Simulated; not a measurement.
# Stack of 1T-MgBr2 under 1T-ZnBr2, upper layer turned by 180° in a perpendicular field

What dipole does a perpendicular field induce in the stack of 1T-MgBr2 under 1T-ZnBr2, upper layer turned by 180°, and does the gap follow? A positive field points along +c.

Program: an electronic-structure code. Level of theory: plane-wave DFT, PBE-D3(BJ), built-in PAW. Results are calculated unless marked as measured.

**1. Set-up**

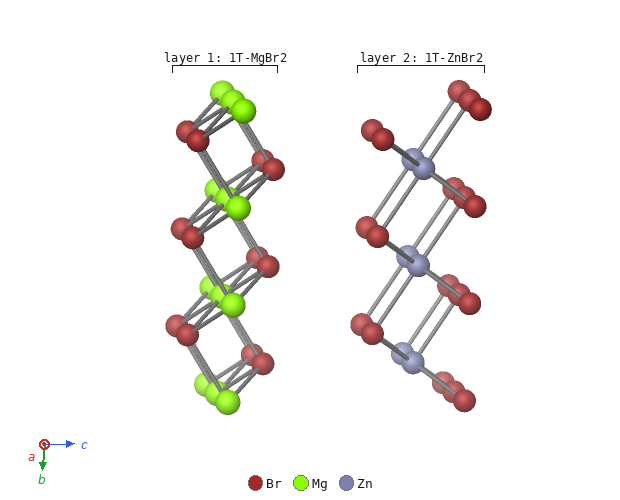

The starting structure, seen from the side, with the c axis across the page (bromine red, magnesium green, zinc blue). 2×3×1 cells are drawn. Bonds to atoms that aren't drawn are left out. Some periodic images of atoms are drawn too.

The cell holds 6 atoms: 4 Br, 1 Mg and 1 Zn. Cell: a = 3.597 Å, b = 3.597 Å, c = 48.003 Å, α = 90.0°, β = 90.0°, γ = 120.0°. Regions: layer 1: 1T-MgBr2, 3 atoms (2 Br and 1 Mg); layer 2: 1T-ZnBr2, 3 atoms (2 Br and 1 Zn). Vacuum lies along c.

**2. Relaxation**

The starting cell is a guess, so the in-plane lattice and the atoms are relaxed first, with the slab cut off from its images along the normal.

File input.yaml:

```yaml
crystal:
  lattice:
    - [3.597297, 0.0, 0.0]
    - [-1.7986485, 3.115350587, 0.0]
    - [0.0, 0.0, 48.0028451356]
  atoms:
    - { symbol: Br, position: [0.6666666667, 0.3333333333, 0.4114339461] }
    - { symbol: Mg, position: [0.0, 0.0, 0.4372262961] }
    - { symbol: Br, position: [0.3333333333, 0.6666666667, 0.4630186461] }
    - { symbol: Br, position: [0.6666666667, 0.3333333333, 0.5296813614] }
    - { symbol: Zn, position: [0.3333333333, 0.6666666667, 0.5591237076] }
    - { symbol: Br, position: [0.0, 0.0, 0.5885660539] }
  periodic: [true, true, false]
kpoints:
  mp_grid: { grid: [12, 12, 1] }
hamiltonian:
  xc: pbe
  dispersion: d3bj
scf:
  occupations: { method: fermi_dirac, width: 0.05 }
  convergence: { dr2_threshold: 1.0e-09 }
relax:
  f_tol: 0.004
  max_steps: 90
  cell: {}
output:
  write_potential: true
  write_density: true
  volumetric_format: npy
```

Run with:

```bash
$ dft run input.yaml --threads 4 --pin off --max-ram 6144MiB --backend cpu --events-out ev --progress --plain --runs-dir out
```

Numbers of over 12 decimals in the logs are rounded to 6 here.

Output:

```text
Warning: relax.cell: scf.convergence.dr2_threshold = 1e-9 eV is looser than the 1.7525653557e-10 eV advised for a relaxation that steers and ends on the stress (1e-10 eV for each atom of the cell: 6, times the square of relax.cell.stress_2d_tol = 0.05 N/m over 18.5 Å (the atoms' height at the walk's start and 5 Å past either face), 2.702e-2 GPa, over a crystal's default 0.05). What an SCF threshold leaves in a stress goes as its square root, and in the free energy as the threshold itself, and one threshold admits the most on a small cell: [figures from the program's tests cut] Set scf.convergence.dr2_threshold to 1.7525653557e-10 eV or tighter. [rest of the remark cut]
Engine: dft, x86_64-unknown-linux-gnu
Pseudopotentials: kind: paw
Pseudopotential: Br, paw, valence charge 7, recommended cutoff 420 eV (normal), Br.paw
Pseudopotential: Mg, paw, valence charge 10, recommended cutoff 420 eV (normal), Mg.paw
Pseudopotential: Zn, paw, valence charge 12, recommended cutoff 420 eV (normal), Zn.paw
Functional definition: PBE
  parameter kappa = 0.804
  parameter beta = 0.066725
  exchange = pbe_x(kappa = kappa, mu = beta*pi^2/3)
  correlation = pbe_c(beta = beta)
Crystal: 6 atoms, lattice volume = 537.960 Å³
Basis set: ecut = 420 eV, 10361 PW (Γ), exchange–correlation on 50×50×648 points (8 copies of the dense FFT grid, shifted against one another)
Bands: 31, of which v1, the nominal top of the filled ones, is band 25 counted from 1 (24 counted from 0)
Symmetry: 6 space group operations
Space group: P3m1 (ITA 156), of the structure as read, at distance tolerance 8.1e-5 Å
k-points: 19 of 144 (time reversal used)
Non-local potential: Br, projectors of the file, l = 0: 2, l = 1: 2, l = 2: 2
Non-local potential: Mg, projectors of the file, l = 0: 3, l = 1: 2, l = 2: 1
Non-local potential: Zn, projectors of the file, l = 0: 2, l = 1: 2, l = 2: 3, l = 3: 1
PAW form: soft (Blöchl's): semilocal exchange-correlation on the pseudo side does not see the compensation charge
PAW one-centre angular grid: Br, 110 points (default); XC on 64 Gauss nodes
PAW one-centre angular grid: Mg, 110 points (default); XC on 64 Gauss nodes
PAW one-centre angular grid: Zn, 590 points (default); XC on 64 Gauss nodes
Initial density: superposition of atomic densities (neutral atoms: chi_scale 0, normalization atom), corrected by the library's trained network
Initial wavefunctions: pseudopotential atomic-orbital guess
Functional: x = pbe(κ = 0.804, μ = 0.219515), c = pbe(β = 0.066725)
SCF iter   1: F=—  HF=-16382.432232 eV  |F-HF|=—  |Δ(HF+E_count)|=         —  Δρ=5.67e-4  dr2=5.33e-3  ethr=1.77e-3  ⟨swp⟩=18.6  Hψ=5404  notcnv=0  defer=5
preconditioner: auto → Resta (q_TF=auto, 1.836 Å⁻¹)  ε∞=1.8  [insulator: Δε(μ)=3.665 eV  Ē_g=11.980 eV  σ=0.050 eV  W_gap=1.00  n_scr=28 (ndim 8)  ℏωp=10.4 eV  f_vac=0.742  D(μ)=0.00/eV (n_scr^D=0)  ε∞_Penn≈1.8  vacuum switching on, ρ_ref=1.0e-2 e/Å³]
SCF iter   2: F=—  HF=-16382.433972 eV  |F-HF|=—  |Δ(HF+E_count)|=   1.74e-3  Δρ=3.25e-4  dr2=8.64e-4  ethr=1.07e-5  ⟨swp⟩=3.5  Hψ=1793  notcnv=0  defer=33
SCF iter   3: F=—  HF=-16382.434065 eV  |F-HF|=—  |Δ(HF+E_count)|=   9.28e-5  Δρ=1.51e-4  dr2=1.78e-4  ethr=1.73e-6  ⟨swp⟩=2.6  Hψ=1069  notcnv=0  defer=33
SCF iter   4: F=—  HF=-16382.434171 eV  |F-HF|=—  |Δ(HF+E_count)|=   1.06e-4  Δρ=5.51e-5  dr2=1.66e-5  ethr=3.56e-7  ⟨swp⟩=3.1  Hψ=1261  notcnv=0  defer=33
SCF iter   5: F=—  HF=-16382.434170 eV  |F-HF|=—  |Δ(HF+E_count)|=   1.36e-6  Δρ=2.90e-5  dr2=4.97e-6  ethr=3.32e-8  ⟨swp⟩=2.7  Hψ=1061  notcnv=0  defer=33
SCF iter   6: F=—  HF=-16382.434173 eV  |F-HF|=—  |Δ(HF+E_count)|=   2.51e-6  Δρ=6.90e-6  dr2=2.86e-7  ethr=9.93e-9  ⟨swp⟩=2.5  Hψ=1047  notcnv=0  defer=33
SCF iter   7: F=—  HF=-16382.434293 eV  |F-HF|=—  |Δ(HF+E_count)|=   1.20e-4  Δρ=2.44e-6  dr2=5.13e-8  ethr=5.72e-10  ⟨swp⟩=2.9  Hψ=1182  notcnv=0  defer=33
SCF iter   8: F=—  HF=-16382.434293 eV  |F-HF|=—  |Δ(HF+E_count)|=   2.10e-8  Δρ=8.42e-7  dr2=5.82e-9  ethr=1.03e-10  ⟨swp⟩=2.4  Hψ=1027  notcnv=0  defer=33
SCF iter   9: F=—  HF=-16382.434293 eV  |F-HF|=—  |Δ(HF+E_count)|=   5.32e-9  Δρ=3.73e-7  dr2=1.45e-9  ethr=2.00e-12  ⟨swp⟩=12.4  Hψ=5281  notcnv=0
SCF iter  10: F=-16382.434293 eV  HF=-16382.434293 eV  |F-HF|=1.64e-11  |Δ(HF+E_count)|=  7.51e-10  Δρ=1.18e-7  dr2=7.01e-11  ethr=2.00e-12  ⟨swp⟩=9.7  Hψ=4084  notcnv=0
SCF 1 converged in 10 iterations: F = -16382.434293 eV  dr2 = 7.01e-11
  greatest PAW one-centre occupation: 1.000 electrons in one spin orbital (limit 2), on the Mg atom at site 1 (counted from 0), in its partial waves of l = 0
relax step   1: F+E_penalty+E_count = -16382.43429272 eV  Δ(F+E_penalty+E_count) = +0.000e0 eV  max|allowed force component| = 3.395e0 eV/Å  Δτ_max = 0.0000 Å  P = +16.653 N/m  Ω = 537.960 Å³  fix = [c, alpha, beta]  reactions: c +0.000 N/m  (10 SCF iters, accepted)
Crystal: 6 atoms, lattice volume = 548.022 Å³
Basis set: ecut = 420 eV, 10565 PW (Γ), exchange–correlation on 50×50×648 points (8 copies of the dense FFT grid, shifted against one another)
Initial density: handed on by an earlier stage of this run
Initial wavefunctions: those handed on with the density
iter 1 solved again at ethr=1.80e-4 eV; its pass at ethr=3.10e-3 eV (dr2=9.02e-2 eV) is discarded
SCF iter   1: F=—  HF=-16383.539433 eV  |F-HF|=—  |Δ(HF+E_count)|=         —  Δρ=2.75e-3  dr2=9.02e-2  ethr=1.80e-4  ⟨swp⟩=3.8  Hψ=4599  notcnv=0  defer=1
preconditioner: auto → Resta (q_TF=auto, 1.831 Å⁻¹)  ε∞=1.8  [insulator: Δε(μ)=3.511 eV  Ē_g=11.696 eV  σ=0.050 eV  W_gap=1.00  n_scr=26 (ndim 8)  ℏωp=10.3 eV  f_vac=0.737  D(μ)=0.00/eV (n_scr^D=0)  ε∞_Penn≈1.8  vacuum switching on, ρ_ref=9.9e-3 e/Å³]
SCF iter   2: F=—  HF=-16383.515274 eV  |F-HF|=—  |Δ(HF+E_count)|=   2.42e-2  Δρ=1.14e-3  dr2=6.50e-3  ethr=1.80e-4  ⟨swp⟩=4.2  Hψ=1157  notcnv=0  defer=1
SCF iter   3: F=—  HF=-16383.514304 eV  |F-HF|=—  |Δ(HF+E_count)|=   9.70e-4  Δρ=5.20e-4  dr2=1.39e-3  ethr=1.30e-5  ⟨swp⟩=2.2  Hψ=999  notcnv=0  defer=1
SCF iter   4: F=—  HF=-16383.514432 eV  |F-HF|=—  |Δ(HF+E_count)|=   1.28e-4  Δρ=1.79e-4  dr2=9.52e-4  ethr=2.78e-6  ⟨swp⟩=3.1  Hψ=1117  notcnv=0  defer=1
SCF iter   5: F=—  HF=-16383.514273 eV  |F-HF|=—  |Δ(HF+E_count)|=   1.59e-4  Δρ=5.37e-5  dr2=1.97e-5  ethr=1.90e-6  ⟨swp⟩=2.7  Hψ=982  notcnv=0  defer=2
SCF iter   6: F=—  HF=-16383.514277 eV  |F-HF|=—  |Δ(HF+E_count)|=   4.04e-6  Δρ=2.04e-5  dr2=2.17e-6  ethr=3.94e-8  ⟨swp⟩=2.8  Hψ=1288  notcnv=0  defer=3
SCF iter   7: F=—  HF=-16383.514393 eV  |F-HF|=—  |Δ(HF+E_count)|=   1.16e-4  Δρ=7.35e-6  dr2=2.46e-7  ethr=4.34e-9  ⟨swp⟩=2.8  Hψ=1095  notcnv=0  defer=3
[...]
SCF 3 converged in 10 iterations: F = -16383.809293 eV  dr2 = 3.85e-10
relax step   3: F+E_penalty+E_count = -16383.80929317 eV  Δ(F+E_penalty+E_count) = -2.949e-1 eV  max|allowed force component| = 3.403e-1 eV/Å  Δτ_max = 0.1940 Å  P = +3.295 N/m  Ω = 571.233 Å³  energy of the carried Pulay correction = -1.913e-3 eV  fix = [c, alpha, beta]  reactions: c +0.000 N/m  (10 SCF iters, accepted)
[...]
relax step   4: F+E_penalty+E_count = -16383.86790834 eV  Δ(F+E_penalty+E_count) = -5.862e-2 eV  max|allowed force component| = 9.216e-2 eV/Å  Δτ_max = 0.0581 Å  P = +0.211 N/m  Ω = 595.212 Å³  energy of the carried Pulay correction = -3.222e-3 eV  fix = [c, alpha, beta]  reactions: c +0.000 N/m  (10 SCF iters, accepted)
[...]
relax step   5: F+E_penalty+E_count = -16383.86996246 eV  Δ(F+E_penalty+E_count) = -2.054e-3 eV  max|allowed force component| = 4.354e-2 eV/Å  Δτ_max = 0.0619 Å  P = -0.075 N/m  Ω = 594.049 Å³  energy of the carried Pulay correction = -3.159e-3 eV  fix = [c, alpha, beta]  reactions: c -0.000 N/m  (9 SCF iters, accepted)
[...]
relax step   6: F+E_penalty+E_count = -16383.87037689 eV  Δ(F+E_penalty+E_count) = -4.144e-4 eV  max|allowed force component| = 3.142e-3 eV/Å  Δτ_max = 0.0117 Å  P = +0.006 N/m  Ω = 594.535 Å³  energy of the carried Pulay correction = -3.185e-3 eV  fix = [c, alpha, beta]  reactions: c +0.000 N/m  (7 SCF iters, accepted)
Basis set: ecut = 420 eV, 11669 PW (Γ), exchange–correlation on 54×54×648 points (8 copies of the dense FFT grid, shifted against one another)
Initial wavefunctions: pseudopotential atomic-orbital guess (no wavefunctions were taken with the density)
iter 1 solved again at ethr=7.50e-6 eV; its pass at ethr=3.10e-3 eV (dr2=3.75e-3 eV) is discarded
SCF iter   1: F=—  HF=-16383.866272 eV  |F-HF|=—  |Δ(HF+E_count)|=         —  Δρ=2.25e-4  dr2=9.09e-6  ethr=7.50e-6  ⟨swp⟩=4.1  Hψ=6656  notcnv=0
eigensolver tolerance schedule: the retry pair's looser diagonalisation over-reported the residual by 411.14 of it (diagonalisation noise at 294.86 of the residual, at the tolerance the schedule requests for it); recorded, not acted on — ethr = c·dr2/N_el stays at c = 1.0e-1
preconditioner: auto → Resta (q_TF=auto, 1.806 Å⁻¹)  ε∞=1.8  [insulator: Δε(μ)=3.506 eV  Ē_g=11.233 eV  σ=0.050 eV  W_gap=1.00  n_scr=26 (ndim 8)  ℏωp=9.9 eV  f_vac=0.728  D(μ)=0.00/eV (n_scr^D=0)  ε∞_Penn≈1.8  vacuum switching on, ρ_ref=9.2e-3 e/Å³]
SCF iter   2: F=—  HF=-16383.870698 eV  |F-HF|=—  |Δ(HF+E_count)|=   4.43e-3  Δρ=1.23e-4  dr2=1.02e-5  ethr=1.82e-8  ⟨swp⟩=4.1  Hψ=1747  notcnv=0
SCF iter   3: F=—  HF=-16383.872215 eV  |F-HF|=—  |Δ(HF+E_count)|=   1.52e-3  Δρ=4.61e-5  dr2=7.02e-7  ethr=1.82e-8  ⟨swp⟩=2.1  Hψ=955  notcnv=0
SCF iter   4: F=—  HF=-16383.872771 eV  |F-HF|=—  |Δ(HF+E_count)|=   5.56e-4  Δρ=3.40e-6  dr2=1.01e-8  ethr=1.40e-9  ⟨swp⟩=3.0  Hψ=1275  notcnv=0
SCF iter   5: F=—  HF=-16383.872776 eV  |F-HF|=—  |Δ(HF+E_count)|=   5.42e-6  Δρ=1.25e-6  dr2=1.54e-9  ethr=2.02e-11  ⟨swp⟩=3.3  Hψ=1412  notcnv=0
SCF iter   6: F=—  HF=-16383.872778 eV  |F-HF|=—  |Δ(HF+E_count)|=   1.46e-6  Δρ=3.30e-7  dr2=1.07e-9  ethr=2.00e-12  ⟨swp⟩=19.9  Hψ=5561  notcnv=0
SCF iter   7: F=-16383.872778 eV  HF=-16383.872778 eV  |F-HF|=1.19e-7  |Δ(HF+E_count)|=   1.32e-7  Δρ=1.82e-7  dr2=1.53e-10  ethr=2.00e-12  ⟨swp⟩=10.9  Hψ=3923  notcnv=0
SCF 7 converged in 7 iterations: F = -16383.872778 eV  dr2 = 1.53e-10
relax step   7: F+E_penalty+E_count = -16383.87277804 eV  Δ(F+E_penalty+E_count) = -2.401e-3 eV  max|allowed force component| = 2.972e-3 eV/Å  Δτ_max = 0.0000 Å  P = -0.009 N/m  Ω = 594.535 Å³  fix = [c, alpha, beta]  reactions: c -0.000 N/m  stress off target by 8.61e-3 N/m on what of the cell is left free  SCF on the basis re-selected at this cell (its energy is not comparable with the rows above)  (7 SCF iters)
basis re-selected at this cell: Δ(F+E_penalty+E_count) = -2.401e-3 eV, ΔP = -0.014 N/m vs the last step (what re-selecting the basis moved, of the pressure what is left beyond the Pulay correction that the steps carried, after the strain that the cell walked since its last selection, with what the two solves' SCF thresholds leave and, on support functions, any second-order correction that the steps lacked; it is no measure of the basis error at this ecutwfc). The dense FFT grid was sized anew with the basis: this SCF ran on 27×27×324 points, the steps before it on 25×25×324, so part of this shift can come from that change (see relax.cell in the input reference). [rest of the remark cut]
WARN: The input density's exchange-correlation potential varies sharply where the density is thin. Do not read a vacuum level from v_tot or v_xc, or from such a field of the output density. On a cell that repeats whose density bears no net charge and no dipole along the vacuum's axis use v_es (v_loc + v_h of the components); under efield.dipole_correction with no amplitude use v_es + v_field, which holds any external [...]
SCF converged after 7 iterations
Free energy (F): -16383.872778 eV
Harris-Foulkes:  -16383.872778 eV  (|F-HF|=1.19e-7)
Internal energy: -16383.872778 eV  (E = F + TS)
E sigma→0 (E₀):  -16383.872778 eV
Fermi energy:    -5.271781 eV
--- Per-component energies (eV) ---
  E_band       = -949.683646
  E_kinetic    = 741.221174
  E_local      = -153282.301874  (includes V_loc(G=0)·N_el)
  E_nonlocal   = 995.499357
  E_hartree    = 75789.346804
  E_xc         = -1223.171471
  E_vxc        = -502.467161  (∫ρ·V_xc dr)
  E_paw        = -11112.127585  (= ΣΔE_a)
  E_vpaw       = -480.329755  (= ΣTr[D̂ρ^β])
  E_aug_tail   = -0.000369  (compensation charges beyond the density's cutoff)
  E_ewald      = 71709.056209
  E_disp       = -1.395023  (pairwise vdW)
  E_smearing   = -0.000000  (= −TS)
  E_closure    = 0.000000  (closes the sum)
  Σ components = -16383.872778   (vs F -16383.872778, Δ=0.00e0)
--- Forces (eV/Å), atoms counted from 1 ---
  atom   1  Br     0.00000000     0.00000000    -0.00024293
  atom   2  Mg    -0.00000000     0.00000000    -0.00143902
  atom   3  Br     0.00000000    -0.00000000     0.00297164
  atom   4  Br     0.00000000    -0.00000000    -0.00177220
  atom   5  Zn    -0.00000000     0.00000000     0.00008784
  atom   6  Br     0.00000000     0.00000000     0.00039543
  max |Σ_I F_I| component: 7.65e-7 eV/Å
--- 2D stress c σ (N/m, compression-positive) ---
       -0.008613       0.000000       0.000000
        0.000000      -0.008613       0.000000
        0.000000       0.000000      -0.000000
  P = ½ c Tr σ = -0.0086 N/m
--- Band table (eV; the first three rows and the last of 19) ---
  k-point 0: bands = [... 21 lower, -7.2757, -7.2757, -7.0906, -7.0906, -3.4642, -2.2045, -1.5070 (-1.5070°), -1.1419 (-1.1419°), ... 2 higher]
  k-point 1: bands = [... 21 lower, -7.4309, -7.3045, -7.2767, -7.0637, -3.1998, -1.9508, -1.1870 (-1.1870°), -0.8424 (-0.8424°), ... 2 higher]
  k-point 2: bands = [... 21 lower, -7.7513, -7.4251, -7.3878, -7.0649, -2.7685, -1.4389 (-1.4389°), -0.7289 (-0.7289°), -0.3317 (-0.3317°), ... 2 higher]
  k-point 18: bands = [... 21 lower, -8.0755, -8.0444, -7.5999, -7.5717, -2.7280, -0.9684, 0.4292, 0.6690, ... 2 higher]
  ° read free of the cell's end (the report's vacuum.weakly_bound_levels)
--- Relaxed structure (6 steps of the walk, 6 accepted, 1 SCFs on fresh bases) ---
  F+E_penalty+E_count = -16383.87277804 eV   max|allowed force component| = 2.972e-3 eV/Å   (the final SCF, on the basis selected at the relaxed cell)
  cell:  # Å, volume = 594.5349 Å³
    - [3.781725, 0.0, 0]
    - [-1.890862, 3.275070, 0]
    - [0, 0, 48.0028451356]
  atoms:
    - { symbol: Br, position: [0.666667, 0.333333, 0.400876] }
    - { symbol: Mg, position: [-4.405480048766456e-18, 0, 0.432766] }
    - { symbol: Br, position: [0.333333, 0.666667, 0.464558] }
    - { symbol: Br, position: [0.666667, 0.333333, 0.532886] }
    - { symbol: Zn, position: [0.333333, 0.666667, 0.563583] }
    - { symbol: Br, position: [5.742611256277892e-18, 0, 0.594380] }
```

It took 3 min on 4 threads of Intel Xeon at 2.50GHz (Skylake/Cascade Lake), shared host; peak memory 1.1 GiB; 9.3 min of CPU time.

Relaxation path:

```tsv
step	energy less that of the first step (eV)	largest force component (eV/Å)	volume (Å³)
1	0.0000	3.3952	537.96
2	-1.0801	1.1742	548.02
3	-1.3750	0.3403	571.23
4	-1.4336	0.0922	595.21
5	-1.4357	0.0435	594.05
6	-1.4361	0.0031	594.54
7*	-1.4385	0.0030	594.54
```

Relaxation steps marked * repeat the geometry before them on a plane-wave basis chosen anew for their cell, so energy and pressure can jump there.

The run keeps the 6 symmetry operations that it works with, so distortions that break them were not tested.

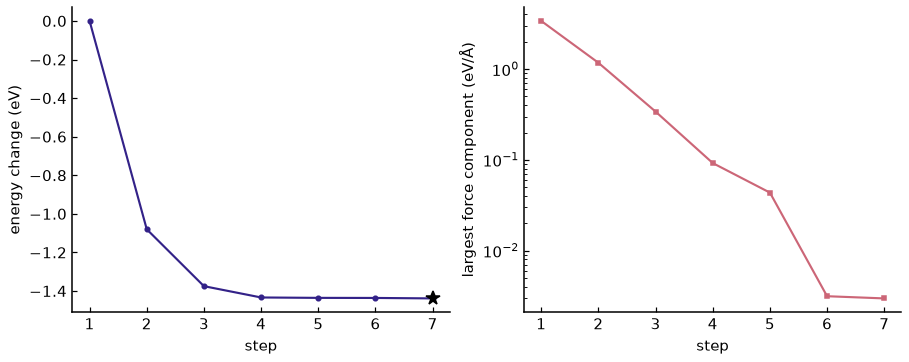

Energy and largest force along the relaxation. Stars mark steps on a basis chosen anew.

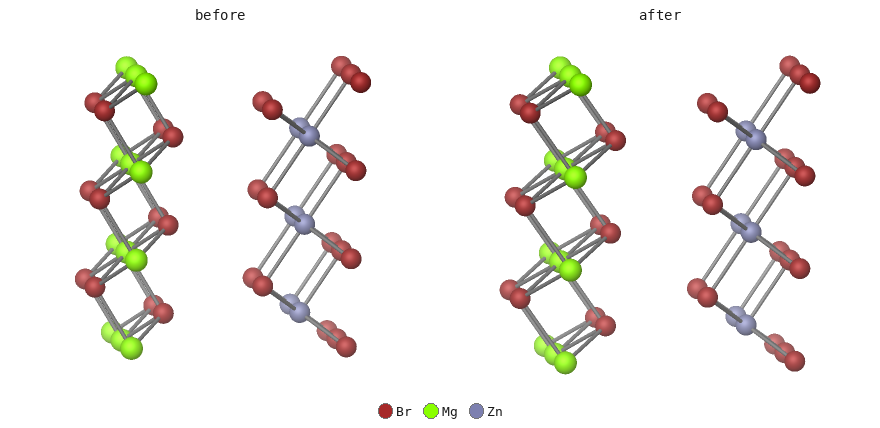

The structure before and after the relaxation, drawn at the same scale. Bonds to atoms that aren't drawn are left out.

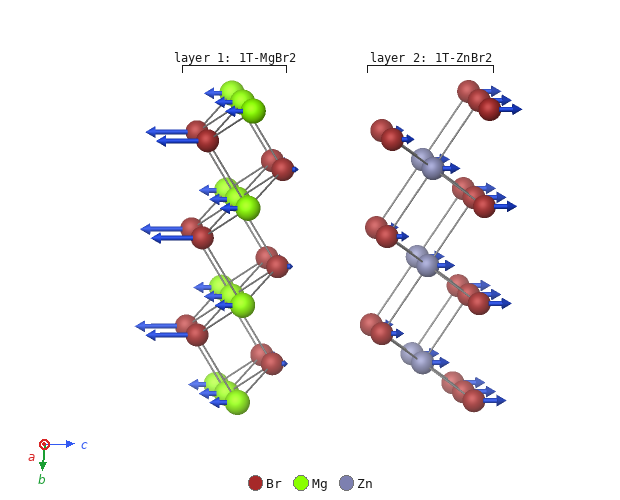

Displacements in the relaxation, exaggerated, measured against the changing cell; the longest in the cell stands for 0.51 Å. Bonds to atoms that aren't drawn are left out. 2×3×1 cells are drawn. Some periodic images of atoms are drawn too.

```tsv
cell as run	before	after	change
a (Å)	3.597	3.782	+5.1 %
b (Å)	3.597	3.782	+5.1 %
```

The atoms that moved most (Å, along periodic axes as changes of fractional coordinates times the final cell, across vacuum about the mean position):

```tsv
atom	dx	dy	dz	length
Br1	0.000	0.000	-0.507	0.507
Br6	0.000	0.000	0.279	0.279
Mg2	0.000	0.000	-0.214	0.214
Zn5	0.000	0.000	0.214	0.214
Br4	0.000	0.000	0.154	0.154
Br3	0.000	0.000	0.074	0.074
```

Final coordinates:

```xyz
6
Lattice="3.7817 0.0000 0.0000 -1.8909 3.2751 0.0000 0.0000 0.0000 48.0028" Properties=species:S:1:pos:R:3
Br    1.8909    1.0917   19.2432
Mg    0.0000    0.0000   20.7740
Br    0.0000    2.1834   22.3001
Br    1.8909    1.0917   25.5801
Zn    0.0000    2.1834   27.0536
Br    0.0000    0.0000   28.5319
```

Numbers from this step:

* gap on the k-mesh: 3.506 eV

The lattice constant a goes from 3.597 to 3.782 Å.

(Part 1 of 2 ends here.)

[Logs are printed without paths, hosts, clocks, repeated set-up lines and the standing remarks that a program may print on its own settings, such as how far it seeks lower states.]

[Hosts, paths, dates, database ids (printed as entryN), source tags and the programs' standing remarks are cut or masked in the printed files.]

[Maps of the electrostatic potential energy from the program leave out the sawtooth potential of an applied field or a dipole correction, so their vacuum need not be flat; planar profiles and work functions include it.]
